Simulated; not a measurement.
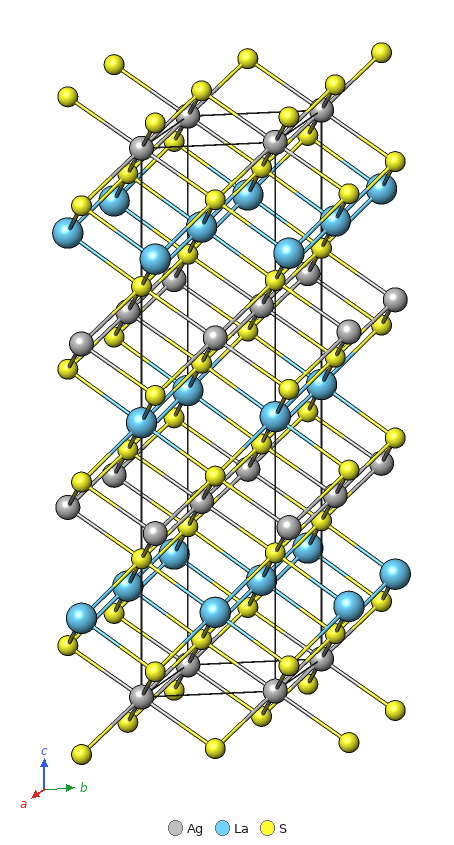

This ball-and-stick model is shown slightly off an axis. Atoms at the boundary of the conventional unit cell (the box) are drawn once for each face, edge or corner they touch. Neighbours across the faces are drawn wherever a bond reaches them.

LaAgS₂, α-NaFeO₂ type, space group R-3m (No. 166), a = 4.260 Å, b = 4.260 Å, c = 17.788 Å, α = 90.00°, β = 90.00°, γ = 120.00°. Origin of the cell: a structure type filled with these elements by a generator (whether the compound takes this form wasn't checked). Earlier steps of the study may have refined or changed the cell and positions. It was the input of a calculation with the program.

This one geometry was computed with an electronic-structure code (DFT, plane waves, PAW) at four levels of theory: r2SCAN, PBE, LDA and PBE with spin-orbit coupling. It was relaxed beforehand with r2SCAN.

Which level gives the highest pressure at this volume, and what does that say about its equilibrium volume?

Answer. Highest: r2SCAN (0.0 GPa), PBE (0.2 GPa) and PBE with spin-orbit coupling (0.2 GPa), which points to the largest equilibrium volume. Lowest, with the smallest volume: LDA (-5.6 GPa). Levels within 0.5 GPa of each other can't be told apart.

How does the band gap change with the level of theory?

Answer. LDA: a gap of 2.11 eV, indirect, though the smallest direct gap is only 4 meV larger; PBE with spin-orbit coupling: a gap of 2.23 eV, indirect, though the smallest direct gap is only 5 meV larger; PBE: a gap of 2.24 eV, indirect, though the smallest direct gap is only 4 meV larger; r2SCAN: a gap of 2.60 eV, indirect, though the smallest direct gap is only 4 meV larger.

Collect the results in a table.

Answer.
| level | cutoff (eV) | k-mesh of the run's cell | gap (eV) | pressure (GPa) |
| --- | --- | --- | --- | --- |
| r2SCAN | 500 | 8×8×8 | 2.60 | 0.0 |
| PBE | 420 | 8×8×8 | 2.24 | 0.2 |
| LDA | 420 | 8×8×8 | 2.11 | -5.6 |
| PBE with spin-orbit coupling | 420 | 8×8×8 | 2.23 | 0.2 |

Gaps are taken on the k-mesh, the band path or extra points of each run.

Time and hardware: 4 timed runs behind this (inputs of 4 atoms) took 8.6 to 54 s of wall time each, on 2 threads of Intel Xeon at 2.7 GHz. Of these: PBE band structure, 8.6 s; LDA single point, 9.7 s; r2SCAN single point, 20 s. Launch command: `dft run input.yaml --threads 2 --pin off --max-ram 2211MiB --backend cpu --events-out ev --progress --plain --runs-dir out`. Each time covers all that its run computed. The hosts were shared, and the program was a development build.
